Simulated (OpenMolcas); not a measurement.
**HF/ANO-RCC-VDZP (DKH4, RICD fitting) run of WCl4O (SMILES [O]=[W]([Cl])([Cl])([Cl])[Cl])**

Aim: the vertical ionisation energy of WCl4O at HF/ANO-RCC-VDZP (DKH4, RICD fitting), from 2 runs. 

Program for the calculation: OpenMolcas 26.06.

## 1. The structure to begin with

The species is WCl4O (6 atoms), meant as a singlet with charge 0. SMILES: `[O]=[W]([Cl])([Cl])([Cl])[Cl]`. Geometry: a GFN2-xTB relaxation, a rough one for these elements and not checked as a minimum.

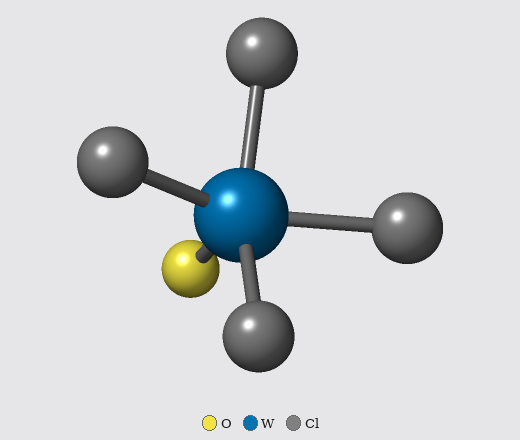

Viewed from a chosen angle; oxygen yellow, tungsten blue, chlorine grey.

## 2. The energy at HF/ANO-RCC-VDZP (DKH4, RICD fitting)

File job.inp:

```
&GATEWAY
 Coord
 6
 bohr
 O     -3.33357137    -0.34483722    -0.67655975
 W     -0.25450831    -0.02630499    -0.05147614
 Cl     0.70430093    -3.08053704     2.79099321
 Cl     1.78152041    -2.49326685    -2.89842414
 Cl     1.10516853     3.26714750    -2.42381942
 Cl    -0.00291018     2.67781751     3.25928624
 Basis = ANO-RCC-VDZP
 Group = NoSym
 RICD

&SEWARD
 Relativistic = R04O02
 Expert

&SCF
 PrOrbitals = 1 1
```

Launch:

```console
$ export MOLCAS_MEM=1860
$ pymolcas job.inp > job.log
```

Output:

```text
--- Start Module: gateway ---
[...]
--- Stop Module: gateway /rc=_RC_ALL_IS_WELL_ ---
[...]
--- Start Module: seward ---
[...]
 ###    WARNING:  EXPERT option is ON!                                       ###
 ###############################################################################
               SEWARD will generate:
[...]
      Basis functions          154
--- Stop Module: seward /rc=_RC_ALL_IS_WELL_ ---
[...]
--- Start Module: scf ---
[...]
       Convergence after  16 Iterations
[...]
::    Total SCF energy                             -18058.4160864316
[...]
      Total spin, S                                     0.0000000000
[...]
      Total electronic charge=  150.000000
      Total            charge=   -0.000000
[...]
      Dipole Moment (debye):
      Origin of the operator (angstrom)=    0.0395    0.0041    0.0080
                   X=  8.3814E-01               Y=  8.7921E-02               Z=  1.6983E-01           Total=  8.5968E-01
      Quadrupole Moment (debye*angstrom):
[...]
--- Stop Module: scf /rc=_RC_ALL_IS_WELL_ ---
[...]
```

Wall time 90 s (1 thread of Arm Neoverse V1, shared host); peak memory 0.6 GiB.

## 3. The doublet cation at the same level

File job.input:

```
&GATEWAY
  Coord
  6
  bohr
  O     -3.33357137    -0.34483722    -0.67655975
  W     -0.25450831    -0.02630499    -0.05147614
  Cl     0.70430093    -3.08053704     2.79099321
  Cl     1.78152041    -2.49326685    -2.89842414
  Cl     1.10516853     3.26714750    -2.42381942
  Cl    -0.00291018     2.67781751     3.25928624
  Basis = ANO-RCC-VDZP
  Group = NoSym
  RICD

&SEWARD
  Relativistic = R04O02
  Expert

&SCF
  UHF
  Charge = 1
  Spin = 2
  PrOrbitals = 1 1
```

Launch:

```console
$ export MOLCAS_MEM=1860
$ pymolcas job.input > job.log
```

Output:

```text
--- Start Module: gateway ---
[...]
--- Stop Module: gateway /rc=_RC_ALL_IS_WELL_ ---
[...]
--- Start Module: seward ---
[...]
 ###    WARNING:  EXPERT option is ON!                                       ###
 ###############################################################################
               SEWARD will generate:
[...]
      Basis functions          154
--- Stop Module: seward /rc=_RC_ALL_IS_WELL_ ---
[...]
--- Start Module: scf ---
[...]
       Convergence after  62 Iterations
[...]
::    Total SCF energy                             -18057.9942057231
[...]
      Total spin, S                                     0.5450039891
[...]
      Total electronic charge=  149.000000
      Total            charge=    1.000000
[...]
      Dipole Moment (debye):
      Origin of the operator (angstrom)=    0.0395    0.0041    0.0080
                   X=  2.0939E+00               Y=  2.1994E-01               Z=  4.3113E-01           Total=  2.1491E+00
      Center of Charge (angstrom)
[...]
--- Stop Module: scf /rc=_RC_ALL_IS_WELL_ ---
[...]
```

Run time: 4.3 min. Hardware: 1 thread of Arm Neoverse V1, shared host; peak memory 0.6 GiB.

## 4. Outcome

Level: HF/ANO-RCC-VDZP (DKH4, RICD fitting).

| quantity | value |
| --- | --- |
| singlet WCl4O: total energy | -18058.41609 Eh |
| singlet WCl4O: dipole moment | 0.86 D |
| singlet WCl4O: HOMO energy | -12.24 eV |
| singlet WCl4O: LUMO energy | -2.27 eV |
| singlet WCl4O: HOMO–LUMO gap | 9.97 eV |
| doublet cation: total energy | -18057.99421 Eh |
| doublet cation: HOMO energy (highest over α and β) | -15.97 eV |
| doublet cation: LUMO energy (lowest over α and β) | -10.72 eV |
| doublet cation: ⟨S²⟩ | 0.842 |
| vertical ionisation energy (to the doublet cation) | 11.480 eV |

**Reading.** Removing an electron at fixed nuclei costs 11.48 eV (1108 kJ/mol). The negative HOMO energy of the first species, 12.24 eV, lies 0.76 eV above that difference. Mulliken charges (singlet WCl4O) run from -0.52 on O1 to +1.32 on W2. Mulliken charges (doublet cation) run from -0.41 on O1 to +1.23 on W2.
